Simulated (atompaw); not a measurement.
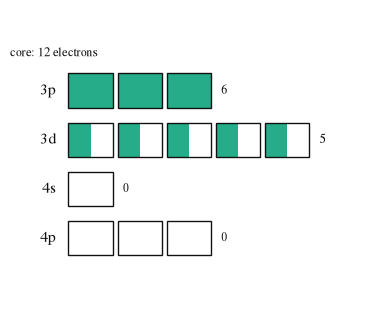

The valence shells of the reference configuration: a box for each of the 2l + 1 orbitals, shaded by the share of the shell that is filled, with the electron count at the right.

Pseudopotential generation for Mn

- system: manganese (Mn, Z = 25), core [Ne] 3s2, reference valence 3p6 3d5 4s0 4p0 (an ion of charge +2), valence charge 13.
- method: PAW (atompaw) potential, PBE, scalar-relativistic, made with atompaw 4.2.0.5

## Input file
```
Mn 25
GGA-PBE scalarrelativistic loggrid 1500 logderivrange -7 5 301
4 4 3 0 0 0
4 0 0
4 1 0
3 2 5
0 0 0
c
c
c
v
c
v
v
v
2
2.50 2.15 2.25 2.05
y
1.75
n
n
y
2.9
n
custom rrkj vanderbiltortho sinc
bessel
2.50
2.50
1.35
2.50
1.00
1.00
```

The lines that ask for output files, and the closing END, are left off the end of the input.

Hardware: 1 CPU thread, shared host.

Command:
```bash
atompaw < Mn.input > Mn.log
```

## Log
```
 Completed calculations for Mn (AE)

 Exchange-correlation type: GGA, Perdew-Burke-Ernzerhof

 Radial integration grid is logarithmic
 r0 =   3.3078265E-04 h =   8.2695663E-03   n =      1500 rmax =   8.0000000E+01

 Scalar relativistic calculation

 AEatom converged in  30 iterations
   nz     =  25.00
   delta  =       5.924700342213E-17

 All Electron Orbital energies:
  n  l      occupancy      energy
  1  0      2.0000000E+00 -4.7389060E+02
  2  0      2.0000000E+00 -5.5973133E+01
  3  0      2.0000000E+00 -7.6219303E+00
  4  0      0.0000000E+00 -1.4285099E+00
  2  1      6.0000000E+00 -4.7614762E+01
  3  1      6.0000000E+00 -5.3234498E+00
  4  1      0.0000000E+00 -1.0210356E+00
  3  2      5.0000000E+00 -1.7873271E+00

 Total energy
   Total                    :    -2314.82649175142933

 ---
 Completed calculations for Mn (SC)

 Exchange-correlation type: GGA, Perdew-Burke-Ernzerhof

 Radial integration grid is logarithmic
 r0 =   3.3078265E-04 h =   8.2695663E-03   n =      1500 rmax =   8.0000000E+01

 Scalar relativistic calculation

 SCatom converged in   1 iterations
   nz     =  25.00
   delta  =       5.465788456890E-17

 Valence Electron Orbital energies:
  n  l      occupancy      energy
   4  0      0.0000000E+00 -1.4285099E+00
   3  1      6.0000000E+00 -5.3234498E+00
   4  1      0.0000000E+00 -1.0210356E+00
   3  2      5.0000000E+00 -1.7873271E+00

 Total energy
   Total                    :    -2314.82649175128199
   Valence                  :     -227.34899628703627

 PAW parameters:
       lmax =            2
         rc =    2.5016494447015414
        irc =         1081
   rc_shape =    2.1556167488576206
    rc_vloc =    2.2652875454899202
    rc_core =    2.0512547385661501
   Vloc: truncated form - Vps(r)=A.sin(qr)/r for r<rc
   Projector type: RRKJ pseudization + Vanderbilt ortho.
   Sinc^2 compensation charge shape zeroed at   2.1556E+00

 Number of basis functions     6
 No.   n  nodes  l      Energy         Cp coeff         Occ
  1    4    3    0   -0.1428510E+01  0.1073853E+02  0.0000000E+00
  2  999    4    0    0.1750000E+01  0.5847338E+00  0.0000000E+00
  3    3    1    1   -0.5323450E+01 -0.1858386E+00  0.6000000E+01
  4    4    2    1   -0.1021036E+01  0.6408522E+01  0.0000000E+00
  5    3    0    2   -0.1787327E+01 -0.4648885E+00  0.5000000E+01
  6  999    1    2    0.2900000E+01 -0.3838735E-01  0.0000000E+00

 Eigenvalues of overlap operator (in the basis of projectors):
    1        1.45293440E-01
    2        3.92267675E-01
    3        6.66592060E-01
    4        1.71741804E+00
    5        2.40786934E+01
    6        3.14423840E+01

 Orbital leakage outside PAW augmentation regions
   orb  is_core?  %out_of_sphere
   1 0    T           0.00
   2 0    T           0.00
   3 0    T           0.04
   4 0    F          50.06
   2 1    T           0.00
   3 1    F           0.16
   4 1    F          68.60
   3 2    F           3.78

 Summary of PAW energies
   Total valence energy     :   -227.34899677028716
   Smooth energy            :     78.98253516770960
   One center               :   -306.33153193799677
   Smooth kinetic           :     75.72735404746039
   Vloc energy              :     13.85840367018663
   Smooth exch-corr         :    -14.08406243638196
   One-center xc            :    -89.02202718196617
```

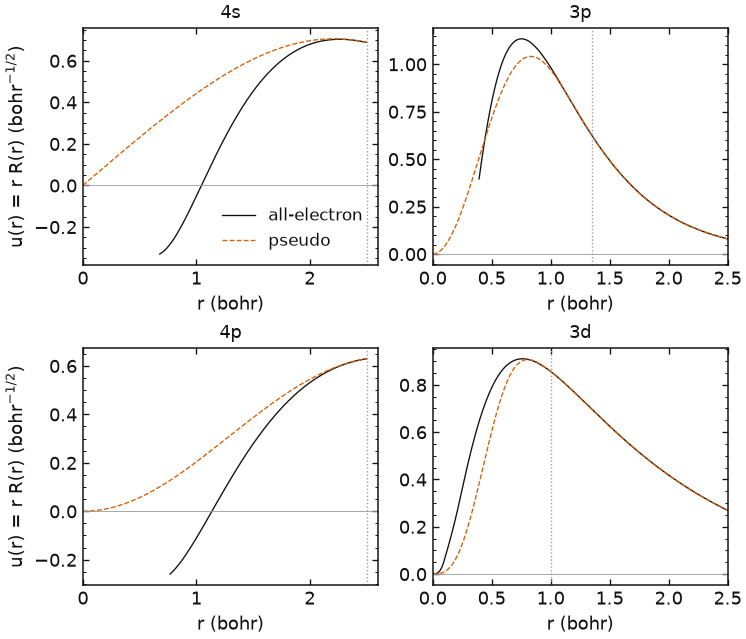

Partial waves u(r) = r R(r), all-electron (solid) and pseudo (dashed). Dotted lines mark the matching radii. The innermost oscillations of some all-electron curves aren't drawn. Pseudo-waves: 4s has no node; 3p has no node; 4p has no node; 3d has no node. 4p has no node although a lower shell of the same l is in the valence; a PAW or ultrasoft set allows that, since orthogonality runs through the overlap operator.

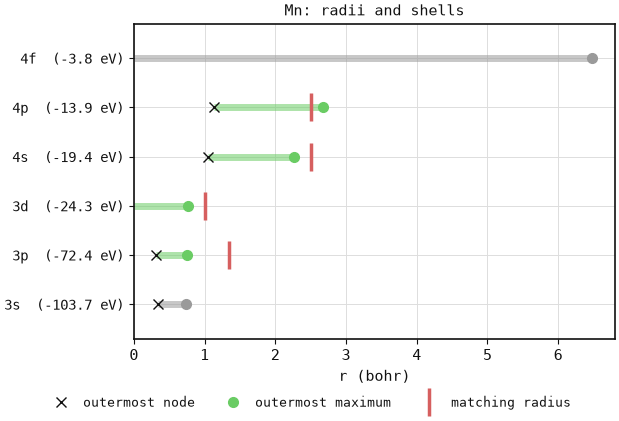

Outer shells of the all-electron reference atom: each bar runs from the outermost node (or the nucleus) to the outermost maximum of u(r); the tick is the radius chosen for the pseudo-wave. Shells without a tick have no pseudo-wave of their own. Levels, nodes and maxima are from ld1.x, scalar-relativistic.

- Radii against the shells: 3p: 1.35 bohr, outside the maximum; 3d: 1.00 bohr, outside the maximum; 4s: 2.50 bohr, outside the maximum; 4p: 2.50 bohr, between node and maximum.

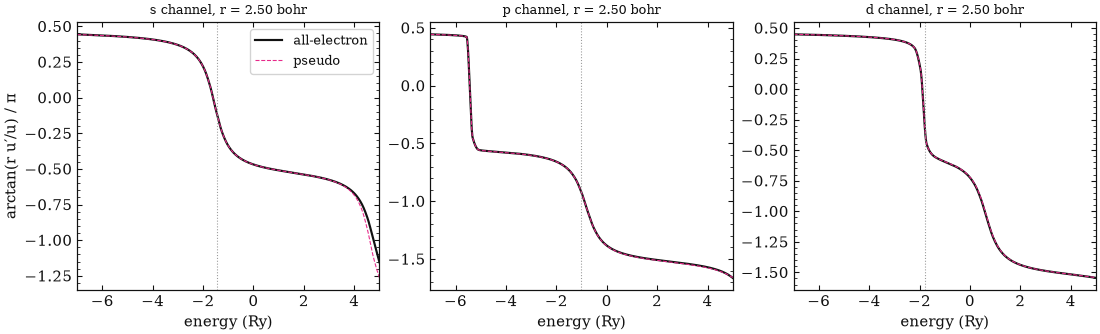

Unwrapped phase arctan(r u′/u) in units of π against energy, all-electron (solid) and pseudo (dashed); the pseudo phase is matched to the all-electron one at the reference energy. Here u = r R(r). A near-vertical step is a level narrower than the spacing of the points behind the curves. The dotted line marks the reference energy of the channel.

- Ghost states: the plot shows none: the two phases stay within 0.40 rad of each other in all channels drawn. The separate test gives: no ghost state below the valence levels in the s, p, d, f channels.
- Range over which the phases agree within 0.05 rad: s: up to about 4.0 Ry; p: over the whole range drawn; d: over the whole range drawn.

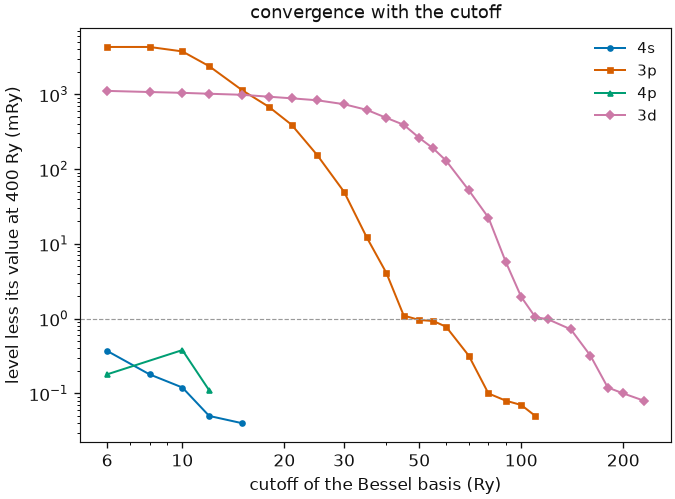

The pseudo-atom Hamiltonian at the reference potential is diagonalised in spherical Bessel functions (20 bohr box) up to the cutoff. Curves: distance of each valence level from its value at 400 Ry.

- Cutoffs for 10 and 1 mRy in the occupation-weighted sum of levels: 110 Ry and 180 Ry, on the ladder of cutoffs that was run.
- Hardest occupied shell: 3d: its level needs 120 Ry to come within 1 mRy, against 50 Ry for 3p.
- Cutoffs from which each level stays within 1 mRy: 4s: 6 Ry or less; 3p: 50 Ry; 4p: 6 Ry or less; 3d: 120 Ry.

## Summary

- outcome: generated
- cutoffs needed: 110 Ry and 180 Ry (the cutoffs, on a coarse ladder, from which the occupation-weighted sum of valence levels, in a spherical-Bessel basis at the reference potential, stays within 10 and 1 mRy of its value at 400 Ry); ghost states and empty shells don't enter this sum
- ghost test: no ghost state below the valence levels in the s, p, d, f channels (spherical-Bessel basis up to 400 Ry, 20 bohr box)
- lowest eigenvalue of the overlap operator S in a Bessel basis (separate test): 0.59 (p channel)
- overlap eigenvalues printed by atompaw (projector basis): 0.145, 0.392, 0.667, 1.72, 24.1, 31.4
- share of each valence orbital outside the PAW sphere: 4s 50 %, 3p 0 %, 4p 69 %, 3d 4 %
- range over which the phases arctan(r u′/u) at the test radius agree within 0.05 rad (a looser test near the poles than one of phase shifts): s: up to about 4.0 Ry; p: over the whole range computed; d: over the whole range computed
- valence energy, all-electron and PAW: −227.3490 and −227.3490 Ry
- wall time: 2.4 s
